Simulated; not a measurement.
**SbH2 (SMILES [SbH2]): methods side by side**

SbH2: 3 atoms, total charge 0, spin state doublet. As SMILES, `[SbH2]`. The coordinates come from a PBE0-D4/def2-TZVP relaxation.

```xyz
3

Sb    0.6598   -0.3463    0.3157
H     0.0467    1.2442    0.1632
H    -0.7173   -0.9627   -0.4921
```

Quantity: the energy change with the Sb1–H3 bond stretched from 1.711 to 3.423 Å, in eV. The values are calculated.

```
           level                    kind  program  value (eV)  less FCI/STO-3G  CPU time (all runs)
      UHF/STO-3G            Hartree–Fock  unnamed        2.82            -0.52               0.78 s
     UPBE/STO-3G                     GGA  unnamed        3.95            +0.61                7.8 s
   UB3LYP/STO-3G           global hybrid  unnamed        3.99            +0.65                7.9 s
U-wB97M-V/STO-3G  range-separated hybrid  unnamed        4.20            +0.86                100 s
  UB2PLYP/STO-3G           double hybrid  unnamed        3.73            +0.39                 10 s
  RPA@PBE/STO-3G                     RPA  unnamed        3.56            +0.22                 12 s
     UMP2/STO-3G     perturbation theory  unnamed        3.17            -0.17                1.2 s
 UCCSD(T)/STO-3G   coupled cluster or CI  unnamed        3.35            +0.01                1.3 s
      FCI/STO-3G      exact in the basis  unnamed        3.34             0.00                1.8 s
```

FCI/STO-3G is exact within its basis and frozen core, so for wave-function methods in that basis the difference is their error; functionals converge differently with the basis, so for them it is only a difference. All-electron rows without a relativistic Hamiltonian named are non-relativistic. The first shape isn't each level's own minimum. The values span 2.82 to 4.20 eV. Spin contamination of the reference (⟨S²⟩ at least 0.1 too high) touches UHF/STO-3G, UPBE/STO-3G, UB3LYP/STO-3G, U-wB97M-V/STO-3G, UB2PLYP/STO-3G, RPA@PBE/STO-3G, UMP2/STO-3G, UCCSD(T)/STO-3G. All rows use very small basis sets, so even the best lies far from the true value. In the correlated wave-function rows the outer d shell of Sb is correlated, in sets not made for it. Times are those of the runs behind each value, whatever else they computed, on shared processors: orders of magnitude only.

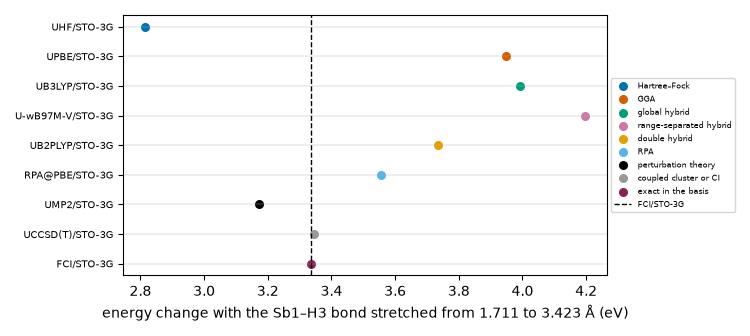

The values of the table, level by level.

Run times: 18 timed runs behind this (inputs of 3 atoms) needed 0.22 to 84 s of wall time each (median 1.6 s), on one thread of Arm Neoverse V2. Launch command of the longest: `dft run run.yaml --threads 1 --pin off --max-ram 2610MiB --events-out events.jsonl --progress --plain --runs-dir runs`. The hosts were shared, and the program was a development build.
